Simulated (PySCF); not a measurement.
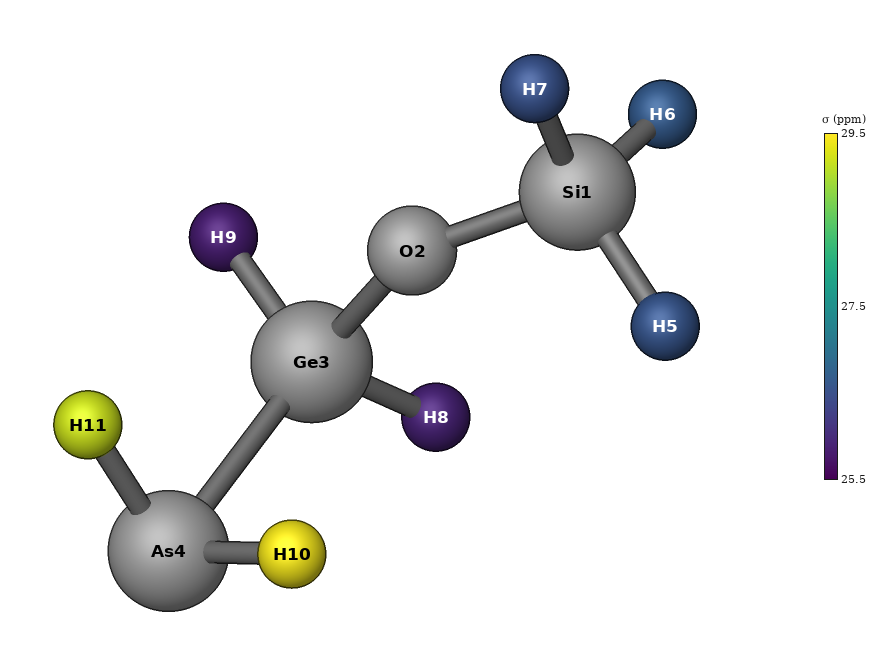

Atoms are coloured by their isotropic NMR shieldings (H only, the others grey). Geometry: a distorted geometry made from a computed GFN2-xTB structure, not a minimum. Properties computed with GIAO PBE0/pcSseg-1 NMR shielding, non-relativistic, gas phase (PySCF 2.14.0).

Q: Which H atom is the most shielded (lowest chemical shift)?

A: H10 (29.43 ppm).

Q: Which H atom is the least shielded (highest chemical shift)?

A: H9 (25.83 ppm).

Q: How wide is the range of H shifts?

A: 3.60 ppm.

List the isotropic NMR shieldings of the H atoms.

| atom | σ (ppm) |
| --- | --- |
| H5 | 26.57 |
| H6 | 26.66 |
| H7 | 26.53 |
| H8 | 25.89 |
| H9 | 25.83 |
| H10 | 29.43 |
| H11 | 29.18 |

Timing: the PBE0/pcSseg-1 NMR shielding run behind this (11 atoms in its input) took 20 s (wall time) on one thread (processor not recorded).
